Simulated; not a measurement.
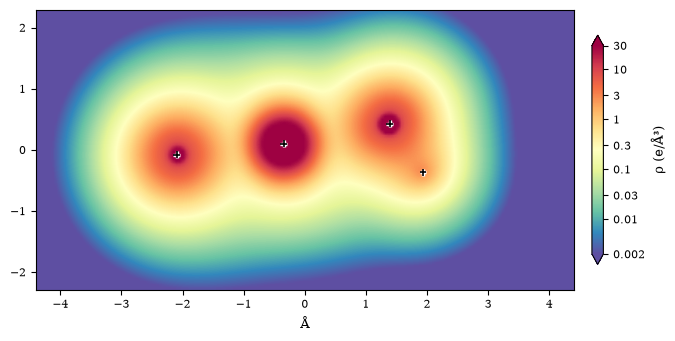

The electron density on a plane through atoms (crosses mark nuclei in the plane).

Method: RKS PBE0-D4/def2-TZVP.

Candidates:
A. F2S2W
B. H2O2Zn
C. C3H5CuN2O

**Which system is this?**

Candidate B: H2O2Zn on the plane of atoms Zn1, O2 and H3, which holds Zn, O and H. Zn–O (1.76 Å): the density is about 0.94 e/Å³ at the midpoint. O–H (0.96 Å): the density is about 3.7 e/Å³ at the midpoint.

Time and hardware: 3 timed runs behind this (PBE0-D4/def2-TZVP single point) needed 4.2 to 4.5 s of wall time each, on 4 threads of various Arm Neoverse and Intel Xeon processors. Shared hosts; development build.
